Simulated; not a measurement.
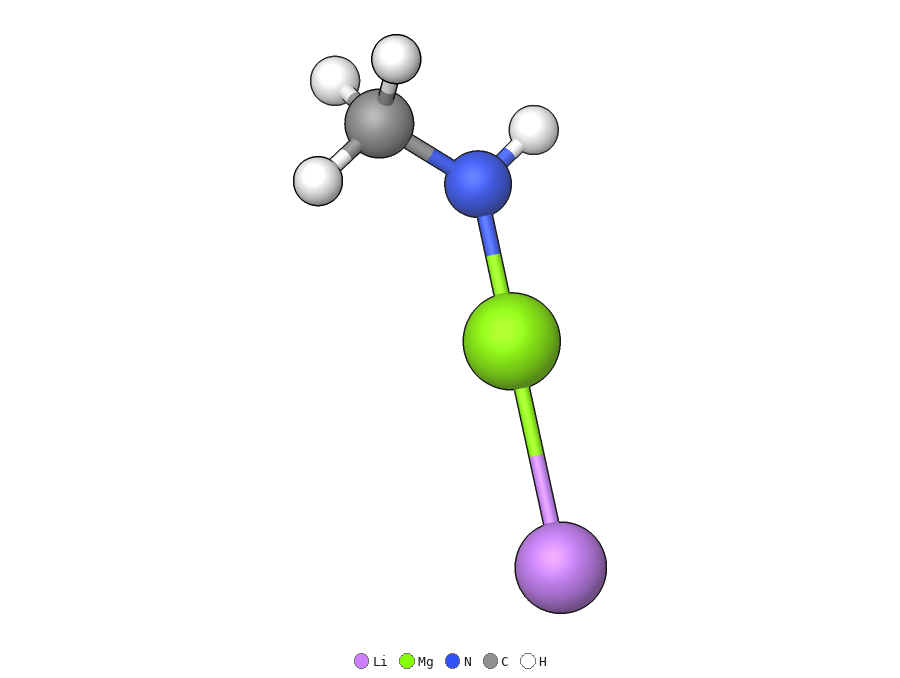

The computed structure is the end point of a PBE0-D4/def2-TZVP optimisation. No frequency run is at hand to confirm it as a minimum. Properties computed with RKS PBE0-D4/def2-TZVP.

Question: Estimate the dipole moment.

Answer: 5.70 D.

Question: Estimate the dispersion correction.

Answer: −9.2 kJ/mol.

Timing: the PBE0-D4/def2-TZVP run behind this (8 atoms in its input) needed 16 s on 2 threads of Arm Neoverse V2. The host was shared, and the program was a development build.
